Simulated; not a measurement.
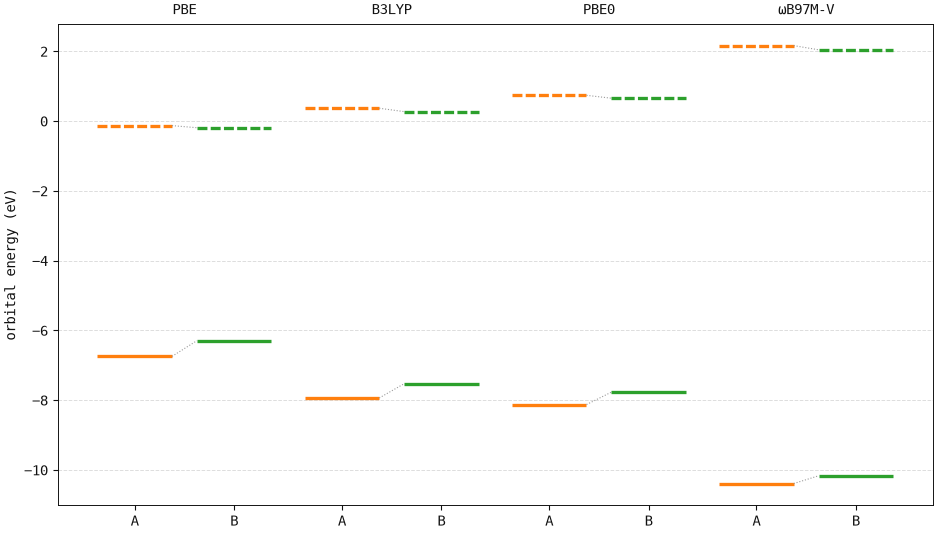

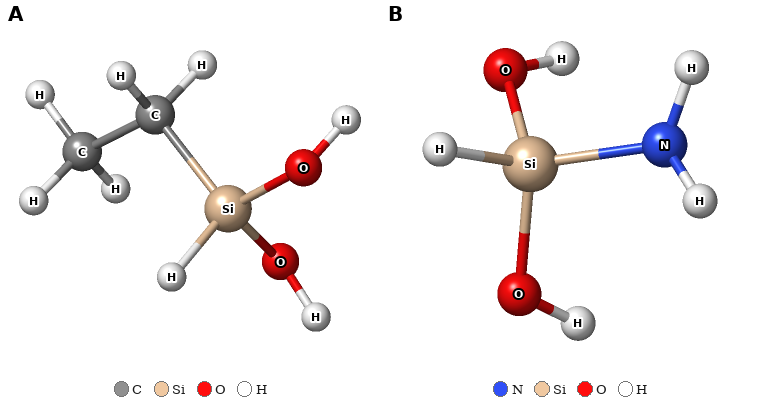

One change: A, C₂H₈O₂Si (SMILES CC[SiH](O)O), becomes B, SiNH₅O₂ (SMILES N[SiH](O)O). C₂H₅ on Si is replaced by NH₂. HOMO (solid) and LUMO (dashed) computed in def2-TZVPP at PBE0-D4/def2-TZVP geometries, both minima by their frequencies, gas phase. Empty levels above zero depend strongly on the basis.

What does the change do to HOMO and LUMO?

PBE: the HOMO rises by 0.45 eV, the LUMO falls by 0.06 eV, and the separation goes from 6.62 to 6.11 eV. B3LYP: the HOMO rises by 0.41 eV, the LUMO falls by 0.10 eV, and the separation goes from 8.31 to 7.80 eV. PBE0: the HOMO rises by 0.36 eV, the LUMO falls by 0.08 eV, and the separation goes from 8.86 to 8.43 eV. ωB97M-V: the HOMO rises by 0.22 eV, the LUMO falls by 0.12 eV, and the separation goes from 12.55 to 12.21 eV.

Do the functionals agree on the effect?

They agree on the direction for both levels; the HOMO shift lies between 0.22 and 0.45 eV and the LUMO shift between −0.12 and −0.06 eV, while the separations themselves differ by up to 6.1 eV between functionals.

Note: one conformer of each flexible molecule.
